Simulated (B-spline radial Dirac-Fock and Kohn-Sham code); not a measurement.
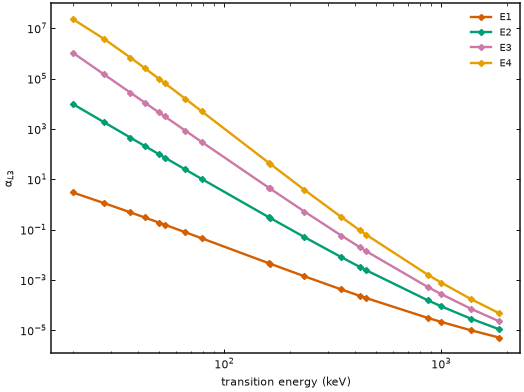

L3-subshell internal conversion coefficients against transition energy, at the marked points and joined by straight lines (also across edges). System: actinium (Z = 89). Computed with a B-spline radial code: a Dirac–Hartree–Slater potential of the neutral atom, no hole, surface-current nucleus.

**How do the multipoles rank at 43.0 keV?**

E4 (259000), E3 (11100), E2 (210), E1 (0.303).

**Above what energy does an E1 transition emit more photons than L3-subshell conversion electrons?**

Between 27.9 and 36.9 keV, where α drops through 1.
